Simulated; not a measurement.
# W2N monolayer under uniaxial strain along the armchair direction, normal to a, with the width clamped, part 2 of 2

Wanted: the shifts of the zone-centre modes of W2N monolayer with strain.

DFT PBE, scalar-relativistic, plane waves, PAW; PAW set soft_1.

So far, highest optical mode at the zone centre (no LO-TO term) (cm⁻¹): step 5 (modes at rest) 574.

## (7) Modes of this member: uniaxial strain of +5 % along the armchair direction, normal to a, with the width clamped

The zone-centre modes follow for uniaxial strain of +5 % along the armchair direction, normal to a, with the width clamped.

Input file input.yaml:

```yaml
crystal:
  lattice:
    - [2.7796736243, 0.0, 0.0]
    - [-1.3898368121, 2.5276313714, 0.0]
    - [0.0, 0.0, 29.6237063742]
  atoms:
    - { symbol: "N", position: [0.0, 0.0, 0.3375674831] }
    - { symbol: W, position: [0.3227949963, 0.6455899925, 0.3844807159] }
    - { symbol: W, position: [0.6772050037, 0.3544100075, 0.2906542503] }
  periodic: [true, true, false]
kpoints:
  mp_grid: { grid: [18, 18, 1] }
hamiltonian:
  xc: pbe
  pseudopotentials: { kind: paw, paw: { folder: soft_1 } }
scf:
  occupations: { method: methfessel_paxton, width: 0.2 }
output:
  eigenvalues: true
phonons:
  method: dfpt
```

Launch:

```bash
$ dft run input.yaml --threads 4 --pin off --max-ram 16384MiB --backend cpu --events-out ev --progress --plain --runs-dir out
```

Numbers of over 12 decimals in the logs are rounded to 6 here.

The log of the run:

```text
[...]
Crystal: 3 atoms, lattice volume = 208.136 Å³
Basis set: ecut = 420 eV, 4091 PW (Γ), exchange–correlation on 40×40×400 points (8 copies of the dense FFT grid, shifted against one another)
Bands: 21, of which v1, the nominal top of the filled ones, is band 17 counted from 1 (16 counted from 0)
Symmetry: 4 space group operations
k-points: 91 of 324 (irreducible under 2 space group operations, time reversal used)
[...]
SCF iter   1: F=—  HF=-21154.753253 eV  |F-HF|=—  |Δ(HF+E_count)|=         —  Δρ=5.34e-2  dr2=8.13e0  ethr=3.10e-3  ⟨swp⟩=11.7  Hψ=15616  notcnv=0
[...]
SCF iter   2: F=—  HF=-21153.135729 eV  |F-HF|=—  |Δ(HF+E_count)|=    1.62e0  S|Δr|=    0.00e0  Δρ=2.85e-2  dr2=1.33e0  ethr=3.10e-3  ⟨swp⟩=11.7  Hψ=24201  notcnv=0
automatic band count: the SCF goes on with 25 bands, as 21 were too few: they end inside the smearing window of the response
SCF iter   3: F=—  HF=-21152.868749 eV  |F-HF|=—  |Δ(HF+E_count)|=   2.67e-1  S|Δr|=    0.00e0  Δρ=3.61e-3  dr2=2.92e-2  ethr=3.10e-3  ⟨swp⟩=3.5  Hψ=5488  notcnv=0  defer=173
[...]
SCF iter  12: F=-21152.873211 eV  HF=-21152.873211 eV  |F-HF|=7.28e-12  |Δ(HF+E_count)|=  5.75e-10  S|Δr|=    0.00e0  Δρ=2.01e-8  dr2=5.79e-13  ethr=1.00e-12  ⟨swp⟩=25.8  Hψ=20463  notcnv=0
SCF 1 converged in 12 iterations: F = -21152.873211 eV  dr2 = 5.79e-13
[...]
SCF converged after 12 iterations
[...]
Free energy (F): -21152.873211 eV
[...]
Internal energy: -21152.875052 eV  (E = F + TS)
E sigma→0 (E₀):  -21152.873671 eV
Entropy (-TS):   0.001841 eV (0.614 meV/atom)
Fermi energy:    -5.188721 eV
[...]
--- Band table (eV; the first three rows and the last of 91) ---
  k-point 0: bands = [... 13 lower, -6.9727, -6.6884, -6.5211, -5.9458, -5.8162, -4.9974, -4.1920, -4.0421, ... 4 higher]
  k-point 1: bands = [... 13 lower, -7.1628, -6.6862, -6.5857, -5.8325, -5.7179, -5.1804, -4.2708, -3.8129, ... 4 higher]
  k-point 2: bands = [... 13 lower, -7.6272, -6.8687, -6.4806, -5.6550, -5.4278, -5.3466, -4.4043, -3.4549, ... 4 higher]
  k-point 90: bands = [... 13 lower, -7.3597, -7.0161, -6.4572, -4.9071, -4.0118, -3.5763, -2.2131, -2.0069, ... 4 higher]
  ° read free of the cell's end (the report's vacuum.weakly_bound_levels)
[...]
ASR residual: 6.835e-5 → 0.000e0 eV/Å²; symmetrization residual: 9.498e-6 eV/Å²
[...]
ASR residual per site (eV/Å²): 3.68e-5 6.81e-5 6.84e-5
  Γ frequencies (cm⁻¹): 0.00 0.00 0.00 75.05 90.79 140.61 184.34 320.39 600.22
[...]
```

The job ended after 2.2 min (4 threads of Arm Neoverse V1, shared host; peak memory 1.4 GiB).

This step gave:

| Item | Value |
| --- | --- |
| sum-rule residual before enforcement | 6.84e-5 eV/Å² |
| point group | 2/m |
| highest optical mode at the zone centre (no LO-TO term) | 600.2 cm⁻¹ |
| lowest optical zone-centre mode | 75.05 cm⁻¹ |

Patterns of degenerate modes are one choice out of their space. The modes at Γ (shares of kinetic energy by element, %):

```
mode  frequency (cm⁻¹)  symmetry  N %  W %
   1               0.0  acoustic    4   96
   2               0.0  acoustic    4   96
   3               0.0  acoustic    4   96
   4              75.0        Ag    0  100
   5              90.8        Bg    0  100
   6             140.6        Ag    0  100
   7             184.3        Au   96    4
   8             320.4        Bu   96    4
   9             600.2        Bu   96    4
```

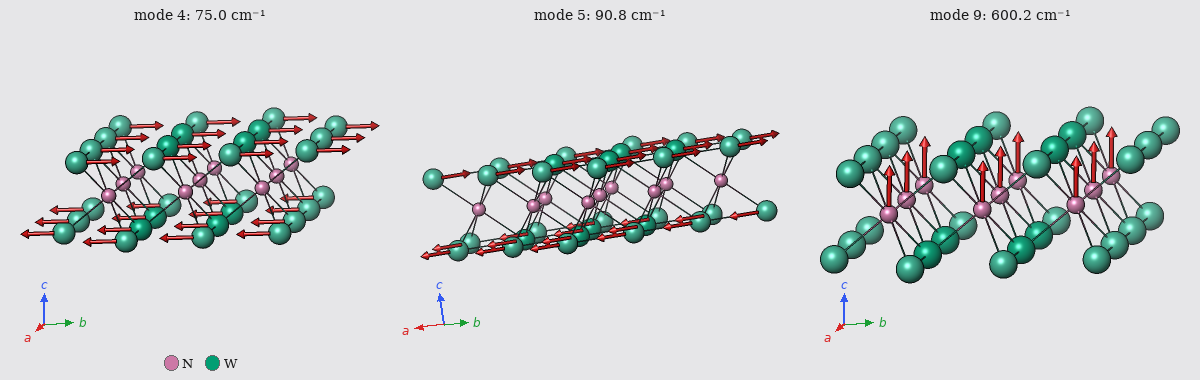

Displacement patterns of modes 4, 5 and 9 at Γ; arrows are exaggerated. 2×2×1 cells are drawn. Some periodic images of atoms are drawn too.

The lowest optical mode is real, 75.0 cm⁻¹, and the highest lies at 600.2 cm⁻¹.

For the highest optical mode at the zone centre (no LO-TO term), step 5 gave 574 cm⁻¹; this run, with strain 5 %, gives 600 cm⁻¹ (+5 %).

## (8) A member of the series: uniaxial strain of -3 % along the armchair direction, normal to a, with the width clamped

The cell takes a uniaxial strain of -3 % along the armchair direction, normal to a, with the width clamped. The cell is held, and the atoms relax in it.

input.yaml, the sections that differ from step 7:

```yaml
crystal:
  lattice:
    - [2.7796736243, 0.0, 0.0]
    - [-1.3898368121, 2.3350499337, 0.0]
    - [0.0, 0.0, 29.6237063742]
  atoms:
    - { symbol: "N", position: [0.0, 0.0, 0.3375674831] }
    - { symbol: W, position: [0.335042004, 0.670084008, 0.3873220261] }
    - { symbol: W, position: [0.664957996, 0.329915992, 0.2878129401] }
  periodic: [true, true, false]
output:
  forces: true
  stress: true
  eigenvalues: true
relax:
  adjacent_minimum: "off"
  f_tol: 0.001
  max_steps: 60
# kpoints, hamiltonian, scf: as in step 7
# phonons: removed
```

The log of the run:

```text
[...]
Crystal: 3 atoms, lattice volume = 192.278 Å³
Basis set: ecut = 420 eV, 3765 PW (Γ), exchange–correlation on 40×40×400 points (8 copies of the dense FFT grid, shifted against one another)
Bands: 21, of which v1, the nominal top of the filled ones, is band 17 counted from 1 (16 counted from 0)
Symmetry: 4 space group operations
[...]
--- Relaxed structure (4 steps of the walk, 4 accepted, 0 SCFs on fresh bases) ---
  F+E_penalty+E_count = -21152.91300938 eV   max|allowed force component| = 1.749e-4 eV/Å
  cell:  # Å, volume = 192.2779 Å³
    - [2.7796736243, -2.9760282505410725e-11, 0.0]
    - [-1.389836812125, 2.335050, 0.0]
    - [0.0, 0.0, 29.6237063742]
  atoms:
    - { symbol: N, position: [0, 0, 0.337567] }
    - { symbol: W, position: [0.335852, 0.671703, 0.387587] }
    - { symbol: W, position: [0.664148, 0.328297, 0.287548] }
[key lines of the parts left out:]
SCF converged after 4 iterations
Free energy (F): -21152.913009 eV
Fermi energy:    -5.347145 eV
P = ½ c Tr σ = 6.1499 N/m
```

The job ended after 23 s (4 threads; peak memory 0.61 GiB).

Relaxation path:

```csv
step,energy less that of the first step (eV),largest force component (eV/Å)
1,0.0000,0.1357
2,-0.0011,0.0093
3,-0.0012,0.0042
4,-0.0012,0.0002
```

Forces are held to the 4 operations that the run works with; a distortion that breaks them can't arise in this run.

The relaxed structure:

```
N W
1.0
     2.77967    0.00000    0.00000
    -1.38984    2.33505    0.00000
     0.00000    0.00000   29.62371
N W
1 2
Direct
  0.00000 0.00000 0.33757
  0.33585 0.67170 0.38759
  0.66415 0.32830 0.28755
```

This step gave:

- area per atom: 2.164 Å²

The largest force component left is 0.17 meV/Å.

## (9) Modes of this member: uniaxial strain of -3 % along the armchair direction, normal to a, with the width clamped

The zone-centre modes follow for uniaxial strain of -3 % along the armchair direction, normal to a, with the width clamped.

input.yaml, the sections that differ from step 8:

```yaml
crystal:
  lattice:
    - [2.7796736243, 0.0, 0.0]
    - [-1.3898368121, 2.3350499337, 0.0]
    - [0.0, 0.0, 29.6237063742]
  atoms:
    - { symbol: "N", position: [0.0, 0.0, 0.3375674831] }
    - { symbol: W, position: [0.3358515482, 0.6717030964, 0.387586596] }
    - { symbol: W, position: [0.6641484518, 0.3282969036, 0.2875483702] }
  periodic: [true, true, false]
output:
  eigenvalues: true
phonons:
  method: dfpt
# kpoints, hamiltonian, scf: as in step 8
# relax: removed
```

The log of the run:

```text
[...]
Crystal: 3 atoms, lattice volume = 192.278 Å³
Basis set: ecut = 420 eV, 3765 PW (Γ), exchange–correlation on 40×40×400 points (8 copies of the dense FFT grid, shifted against one another)
Bands: 21, of which v1, the nominal top of the filled ones, is band 17 counted from 1 (16 counted from 0)
Symmetry: 4 space group operations
[...]
k-point 2: bands = [... 13 lower, -7.5877, -6.7088, -6.4343, -6.1533, -5.8722, -4.9015, -4.7881, -3.3006]
  k-point 90: bands = [... 13 lower, -7.3055, -7.1065, -6.7272, -5.2639, -4.1109, -3.5841, -2.2855, -1.8975]
[...]
ASR residual: 3.898e-5 → 0.000e0 eV/Å²; symmetrization residual: 6.249e-6 eV/Å²
[...]
ASR residual per site (eV/Å²): 2.23e-5 3.90e-5 3.71e-5
  Γ frequencies (cm⁻¹): 0.00 0.00 0.00 84.12 90.56 158.73 320.04 342.68 557.57
[...]
[key lines of the parts left out:]
SCF converged after 12 iterations
Free energy (F): -21152.913009 eV
Fermi energy:    -5.347152 eV
```

Elapsed: 2 min, on 4 threads; peak memory 1.3 GiB; 7.7 min of CPU time.

Numbers from this step:

* sum-rule residual before enforcement: 3.90e-5 eV/Å²
* highest optical mode at the zone centre (no LO-TO term): 557.6 cm⁻¹
* lowest optical zone-centre mode: 84.12 cm⁻¹

Patterns of degenerate modes are one choice out of their space. Modes at Γ, with each element's share of the kinetic energy:

```
mode  frequency (cm⁻¹)  symmetry  N %  W %
   1               0.0  acoustic    4   96
   2               0.0  acoustic    4   96
   3               0.0  acoustic    4   96
   4              84.1        Bg    0  100
   5              90.6        Ag    0  100
   6             158.7        Ag    0  100
   7             320.0        Au   96    4
   8             342.7        Bu   96    4
   9             557.6        Bu   96    4
```

The lowest optical mode is real, 84.1 cm⁻¹, and the highest lies at 557.6 cm⁻¹.

For the highest optical mode at the zone centre (no LO-TO term), step 5 gave 574 cm⁻¹; this run, with strain -3 %, gives 558 cm⁻¹ (-3 %).

## (10) The series together

The members are set side by side, also those not shown above.

Energies are extrapolated to zero smearing, and E0 is that at rest; the cell is clamped and the atoms are relaxed; all runs use 18×18×1 k points and Methfessel-Paxton smearing of 0.2 eV. State of the crystal along the series:

```
strain (%)  E - E0 (meV/atom)
        -3              17.19
        -2              7.275
        -1              1.768
         0                  0
         1               1.62
         2              6.135
         3              12.89
         4              21.14
         5              30.53
```

Optical modes are counted from below at rest and tracked from member to member by their patterns, and modes that stay within 0.3 cm⁻¹ of each other stand once; labels, where given, are those at rest, then, where named, those of the strained cell; the cell is clamped and the atoms are relaxed; all runs use 18×18×1 k points and Methfessel-Paxton smearing of 0.2 eV. Optical modes along the series:

```
strain (%)  optical mode 1 Eg to Ag single part (cm⁻¹)  optical mode 2 Eg to Bg single part (cm⁻¹)  optical mode 3 A1g to Ag (cm⁻¹)  optical mode 4 Eu to Au single part (cm⁻¹)  optical mode 5 Eu to Bu single part (cm⁻¹)  optical mode 6 A2u to Bu (cm⁻¹)
        -3                                       90.56                                       84.12                            158.7                                         320                                       342.7                            557.6
        -2                                       90.26                                       85.56                            155.5                                         317                                       328.3                            562.5
        -1                                        89.5                                        86.9                            151.4                                       311.9                                       315.8                            568.1
         0                                        88.1                                        88.1                            147.1                                       305.6                                       305.6                            573.9
         1                                       85.66                                       89.02                            142.4                                       295.6                                       298.1                            579.5
         2                                       81.37                                       89.59                            138.7                                         278                                       296.3                            585.4
         3                                       76.12                                       90.01                            137.2                                         249                                       302.3                            591.5
         4                                        74.4                                       90.48                            137.9                                       213.7                                       313.3                            596.7
         5                                       75.05                                       90.79                            140.6                                       184.3                                       320.4                            600.2
```

Value and slope at zero strain of a cubic (a lower polynomial where under five rows exist) through the rows within 2 % of rest. Slopes at rest:

```csv
mode,frequency (cm⁻¹),shift per percent of strain (cm⁻¹)
optical mode 1 Eg to Ag single part,88.1,-1.82
optical mode 2 Eg to Bg single part,88.1,1.08
optical mode 3 A1g to Ag,147,-4.57
optical mode 4 Eu to Au single part,305.7,-7.67
optical mode 5 Eu to Bu single part,305.3,-9.13
optical mode 6 A2u to Bu,573.8,5.73
```

## (11) Outcome

* members: 9
* highest optical mode at the zone centre (no LO-TO term), at rest: 573.9 cm⁻¹
* optical mode 3 A1g to Ag, shift per percent: -4.57 cm⁻¹
* optical mode 4 Eu to Au single part, shift per percent: -7.67 cm⁻¹
* optical mode 5 Eu to Bu single part, shift per percent: -9.13 cm⁻¹
* optical mode 6 A2u to Bu, shift per percent: 5.73 cm⁻¹

What this shows: The strain lowers the symmetry: the level at 305.6 cm⁻¹ splits, into 184.3 and 320.4 cm⁻¹ at +5 %. Within 2 % of rest several modes bend away from a straight line, so single slopes hold only near rest. The width is clamped, so the contraction across the strain that a free sheet shows is left out. These are harmonic frequencies at zero temperature: anharmonic shifts, linewidths and thermal expansion are left out. Spin-orbit coupling is left out, which can matter for the heavy elements here. With no gap, or one that is small against the smearing, the frequencies hang on the k mesh and the smearing, most of all near Kohn anomalies. The runs are without spin polarisation, although the cell has an odd electron count. The starting cell was built on a prototype and not taken from a measurement. Only the zone centre was solved, so an instability at another wavevector cannot show here.

[Logs are printed without paths, hosts, clocks, repeated set-up lines and the standing remarks that a program may print on its own settings, such as how far it seeks lower states.]

[Hosts, paths, dates, database ids (printed as entryN), source tags and the programs' standing remarks are cut or masked in the printed files.]
